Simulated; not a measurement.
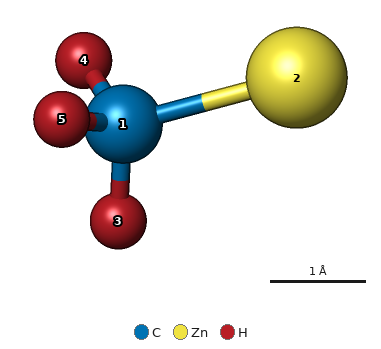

Figure 1. The structure as given in the input (ball-and-stick view, seen at a tilt; atoms are numbered from 1 in the order of the input). Sticks mark near contacts. Bond lengths as drawn: C–H 1.09 Å and C–Zn 1.94 Å.

**Run report: CH3Zn, geometry relaxation**

CH3Zn, multiplicity 2, computed with r2SCAN/def2-SVP, UKS.

Figures and captions count atoms from 1; the log counts them from 0 in places.

### The input
```yaml
crystal:
  periodic: [false, false, false]
  atoms:
    - {symbol: C, position_ang: [-0.934300, 1.300600, -1.087000]}
    - {symbol: Zn, position_ang: [0.010100, -0.005000, -0.002000]}
    - {symbol: H, position_ang: [-1.806900, 0.853700, -1.571000]}
    - {symbol: H, position_ang: [-0.287700, 1.703200, -1.871400]}
    - {symbol: H, position_ang: [-1.283400, 2.139700, -0.479300]}
basis:
  gaussian:
    orbitals: def2-SVP
hamiltonian:
  xc: {name: r2SCAN}
relax: {}
magnetization:
  spin_polarized: true
  initial_magnetization: 1
```

Machine: 1 thread of Arm Neoverse V2, 24 GiB of memory available, shared host.

Run as:
```bash
dft run molecule.yaml --threads 1 --pin off --max-ram 3480MiB --events-out events.jsonl --progress --plain --runs-dir runs
```

### Log
```
The last accepted step is kept in runs//last_step.txt (removed where the run ends without a failure and the disk answers)
Functional definition: r2SCAN
  name "r2SCAN"
  parameter k0 = 0.174
  parameter k1 = 0.065
  parameter a1 = 4.9479
  exchange = r2scan_x(k0 = k0, k1 = k1, a1 = a1)
  correlation = r2scan_c
690 factors; their error is unknown
mean field evaluation 1: about -49487.1527 eV, gradient 4.1e1 eV
mean field evaluation 2: about -49472.0299 eV, gradient 6.3e1 eV
mean field evaluation 4: about -49495.4092 eV, gradient 2.9e0 eV
mean field evaluation 8: about -49495.4363 eV, gradient 3.5e-2 eV
mean field evaluation 16: about -49495.4047 eV, gradient 5.3e-5 eV
mean field -49495.40473656 eV, -1818.9225748784 hartree, gradient 5.3e-5 eV, S^2 0.755582; 0 other end points of the search recorded, 0 dependent functions left out
the calculation of the forces begins
reference -49495.40475644 eV, -1818.9225756088 hartree; 20, 19 occupied and 40, 41 virtual orbitals, 690 factors
relax step   1: F+E_penalty+E_count = -49495.40473656 eV  Δ(F+E_penalty+E_count) = +0.000e0 eV  max|allowed force component| = 3.939e-1 eV/Å  Δτ_max = 0.0000 Å  (28 SCF iters, accepted)
these checks for a lower state are left out or cut short: starts, cluster_reference, orbital_swaps, neighbouring_geometries, increment
690 factors; their error is unknown
mean field -49495.42282218 eV, -1818.9232395124 hartree, gradient 1.4e-5 eV, S^2 0.755985; 0 other end points of the search recorded, 0 dependent functions left out
the calculation of the forces begins
reference -49495.42284203 eV, -1818.9232402419 hartree; 20, 19 occupied and 40, 41 virtual orbitals, 690 factors
relax step   2: F+E_penalty+E_count = -49495.42282218 eV  Δ(F+E_penalty+E_count) = -1.809e-2 eV  max|allowed force component| = 2.562e-1 eV/Å  Δτ_max = 0.0124 Å  (32 SCF iters, accepted)
these checks for a lower state are left out or cut short: starts, cluster_reference, orbital_swaps, neighbouring_geometries, increment
690 factors; their error is unknown
mean field -49495.42907185 eV, -1818.9234691835 hartree, gradient 1.2e-5 eV, S^2 0.756736; 0 other end points of the search recorded, 0 dependent functions left out
the calculation of the forces begins
reference -49495.42909167 eV, -1818.9234699120 hartree; 20, 19 occupied and 40, 41 virtual orbitals, 690 factors
relax step   3: F+E_penalty+E_count = -49495.42907185 eV  Δ(F+E_penalty+E_count) = -6.250e-3 eV  max|allowed force component| = 8.130e-2 eV/Å  Δτ_max = 0.0213 Å  (31 SCF iters, accepted)
these checks for a lower state are left out or cut short: starts, cluster_reference, orbital_swaps, neighbouring_geometries, increment
690 factors; their error is unknown
mean field evaluation 32: about -49495.4646 eV, gradient 5.3e-4 eV
mean field -49495.42941451 eV, -1818.9234817761 hartree, gradient 1.7e-5 eV, S^2 0.756657; 0 other end points of the search recorded, 0 dependent functions left out
the calculation of the forces begins
reference -49495.42943431 eV, -1818.9234825038 hartree; 20, 19 occupied and 40, 41 virtual orbitals, 690 factors
relax step   4: F+E_penalty+E_count = -49495.42941451 eV  Δ(F+E_penalty+E_count) = -3.427e-4 eV  max|allowed force component| = 1.729e-2 eV/Å  Δτ_max = 0.0067 Å  (34 SCF iters, accepted)
these checks for a lower state are left out or cut short: starts, cluster_reference, orbital_swaps, neighbouring_geometries, increment
690 factors; their error is unknown
mean field -49495.42949886 eV, -1818.9234848760 hartree, gradient 1.5e-5 eV, S^2 0.756639; 0 other end points of the search recorded, 0 dependent functions left out
the calculation of the forces begins
reference -49495.42951867 eV, -1818.9234856040 hartree; 20, 19 occupied and 40, 41 virtual orbitals, 690 factors
relax step   5: F+E_penalty+E_count = -49495.42949886 eV  Δ(F+E_penalty+E_count) = -8.435e-5 eV  max|allowed force component| = 3.196e-3 eV/Å  Δτ_max = 0.0035 Å  (25 SCF iters, accepted)
```

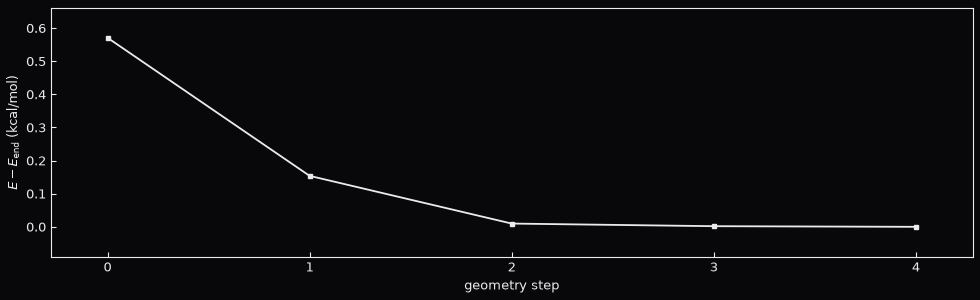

Figure 2. Progress of the relaxation, step by step (the first geometry is step 0 here and step 1 in the log).

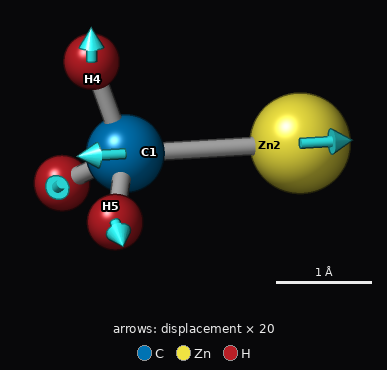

Figure 3. The starting structure with the displacements as teal arrows, magnified 20 times (ball-and-stick view, seen at a tilt). The two geometries are laid on each other by the best rigid fit. Over 4 geometry steps the energy falls by 0.57 kcal/mol. Largest force component: 0.39 eV/Å at the start, 0.0032 eV/Å at the end. Zn2 moves most after the best rigid fit: 0.030 Å. Largest moves by element: Zn 0.030 Å, C 0.027 Å, H 0.019 Å. Among the contacts that change: C1–Zn2 1.943 → 2.000 Å, C1–H3 1.093 → 1.102 Å. (Atoms are counted from 1 in the order of the input.)

```
690 factors; their error is unknown
mean field -49495.42949886 eV, -1818.9234848760 hartree, gradient 1.6e-5 eV, S^2 0.756639; 1 other end points of the search recorded, 0 dependent functions left out
the calculation of the forces begins
reference -49495.42951867 eV, -1818.9234856040 hartree; 20, 19 occupied and 40, 41 virtual orbitals, 690 factors
Total energy: -49495.42951867 eV, -1818.9234856040 hartree
Atom 0 at    -0.947635     1.318973    -1.102310 Å, force    -0.002313     0.003196    -0.002655 eV/Å
Atom 1 at     0.024513    -0.024863     0.014502 Å, force     0.001236    -0.001709     0.001420 eV/Å
Atom 2 at    -1.820078     0.840821    -1.576395 Å, force     0.002964     0.002228     0.001422 eV/Å
Atom 3 at    -0.272288     1.706245    -1.882357 Å, force    -0.002849    -0.001021     0.002572 eV/Å
Atom 4 at    -1.286713     2.151025    -0.464140 Å, force     0.000962    -0.002694    -0.002758 eV/Å
Dipole moment:     0.032549    -0.044992     0.037392 e Å
```

### Trajectory as extended XYZ (Å, eV, eV/Å), 5 frames, from step=1 to step=5
```
5
Properties=species:S:1:pos:R:3:forces:R:3 step=1 energy=-49495.40474
C    -0.9343    1.3006   -1.0870   -0.2341   0.3235  -0.2721
Zn    0.0101   -0.0050   -0.0020    0.2850  -0.3939   0.3273
H    -1.8069    0.8537   -1.5710   -0.2538  -0.2250  -0.1109
H    -0.2877    1.7032   -1.8714    0.2749   0.0706  -0.2148
H    -1.2834    2.1397   -0.4793   -0.0720   0.2248   0.2705
5
Properties=species:S:1:pos:R:3:forces:R:3 step=2 energy=-49495.42282
C    -0.9398    1.3082   -1.0934   -0.1855   0.2562  -0.2139
Zn    0.0157   -0.0127    0.0044    0.1625  -0.2245   0.1866
H    -1.8151    0.8451   -1.5742   -0.0419  -0.0626  -0.0103
H    -0.2776    1.7049   -1.8782    0.0688  -0.0007  -0.0320
H    -1.2853    2.1467   -0.4693   -0.0039   0.0317   0.0696
5
Properties=species:S:1:pos:R:3:forces:R:3 step=3 energy=-49495.42907
C    -0.9502    1.3226   -1.1053    0.0588  -0.0813   0.0677
Zn    0.0231   -0.0230    0.0129   -0.0017   0.0024  -0.0020
H    -1.8194    0.8383   -1.5751   -0.0411   0.0032  -0.0305
H    -0.2702    1.7045   -1.8814    0.0081   0.0307  -0.0402
H    -1.2855    2.1497   -0.4618   -0.0241   0.0449   0.0050
5
Properties=species:S:1:pos:R:3:forces:R:3 step=4 energy=-49495.42941
C    -0.9470    1.3181   -1.1016   -0.0034   0.0046  -0.0039
Zn    0.0262   -0.0272    0.0165   -0.0125   0.0173  -0.0144
H    -1.8201    0.8427   -1.5770   -0.0004  -0.0132   0.0039
H    -0.2740    1.7072   -1.8826    0.0123  -0.0062   0.0014
H    -1.2873    2.1514   -0.4660    0.0040  -0.0025   0.0130
5
Properties=species:S:1:pos:R:3:forces:R:3 step=5 energy=-49495.42950
C    -0.9476    1.3190   -1.1023   -0.0023   0.0032  -0.0027
Zn    0.0245   -0.0249    0.0145    0.0012  -0.0017   0.0014
H    -1.8201    0.8408   -1.5764    0.0030   0.0022   0.0014
H    -0.2723    1.7062   -1.8824   -0.0028  -0.0010   0.0026
H    -1.2867    2.1510   -0.4641    0.0010  -0.0027  -0.0028
```

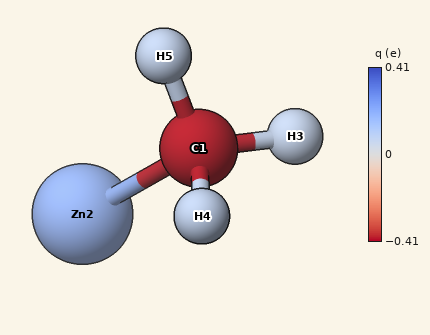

Figure 4. Mulliken charges, as the colour of each atom (ball-and-stick view, seen at a tilt; atoms are numbered from 1 in the order of the input). By element: C −0.39, Zn +0.19 and H +0.07 e.

### Summary

- outcome: converged
- total energy: −1818.923486 hartree
- basis functions: 60
- largest force: 0.005 eV/Å
- ⟨S²⟩: 0.757
- SCF solution under orbital rotations: stable
- dipole moment: 0.32 D
- wall time: 23 s
- peak memory: 0.16 GiB
